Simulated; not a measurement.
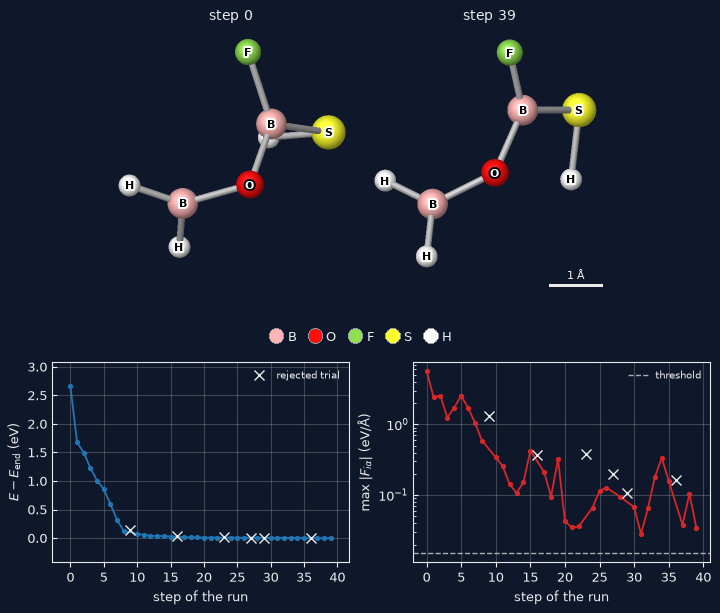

First and last geometry of a relaxation of B2H3SOF, with the history of the run. The picture is a ball-and-stick view, seen from a free direction.

The run was meant to prepare an end point of a later path (torsion) calculation, from a guessed geometry; whether the relaxed structure still is that end point isn't judged here.

The calculation used an electronic-structure code, RKS r2SCAN/STO-3G. (no spin polarisation; force threshold 0.015 eV/Å; at most 40 steps)

Q: Did the run converge, and what did it change?

A: The relaxation stopped without meeting its thresholds, so the last structure isn't shown to be converged. It used up its limit of 40 steps. An H atom moves most after the best rigid fit: 1.64 Å. Largest moves by element: H 1.64 Å, O 0.62 Å, S 0.47 Å, B 0.36 Å, F 0.08 Å. Some distances before and after: B–F 1.535 → 1.324 Å, B–O 1.434 → 1.339 Å, B–S 1.862 → 1.793 Å, B–O 1.468 → 1.399 Å. Among the angles between lasting bonds that change: B–O–B 104.9° → 136.1°, O–B–H 126.0° → 117.6°, H–B–H 115.1° → 121.1°. Among other motions, groups turn about B–S by about 90°, B–O by about 85°. After 33 accepted moves (39 points after the start) the energy has fallen by 2.663 eV. Largest force component: 5.7 eV/Å at the start, 0.034 eV/Å at the end. The line search rejected the trial steps at points 9, 16, 23, 27, 29, 36 of the run, counted from 0.

Limits of the set-up: STO-3G is a minimal basis, so the numbers are rough.

The r2SCAN/STO-3G relaxation behind this (8 atoms in its input) lasted 1.8 min of wall time on one thread of Arm Neoverse V2. The command was `dft run input.yaml --threads 1 --pin off --max-ram 2048MiB --backend cpu --events-out ev --progress --plain --runs-dir out`. The host was shared, and the program was a development build.
